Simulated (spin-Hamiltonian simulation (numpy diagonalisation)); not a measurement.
# Gd³⁺: spin levels against field

Levels of a spin Hamiltonian for Gd³⁺ with the field along z. Spin S = 7/2; g = 1.9891; D = 118 MHz.

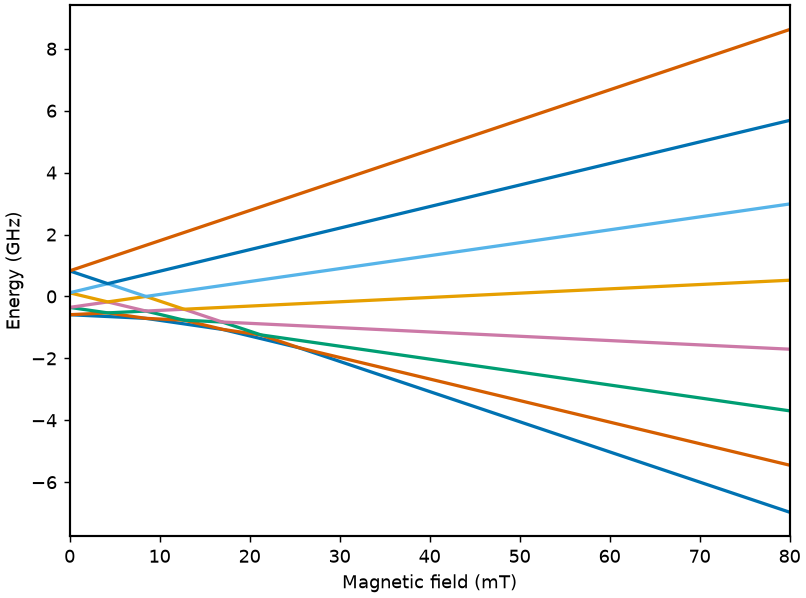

The diagram has 8 levels: 2S + 1 = 8 for the electron spin; the nucleus is left out. At zero field they fall into four groups between 0 and 1420 MHz above the lowest. The splitting is the zero-field splitting of the electron spin. No allowed transition of 9.4 GHz occurs in this range of field. Several levels cross or nearly cross as the Zeeman energy overtakes the zero-field splitting.

Unless a measurement is named, the values are calculated.
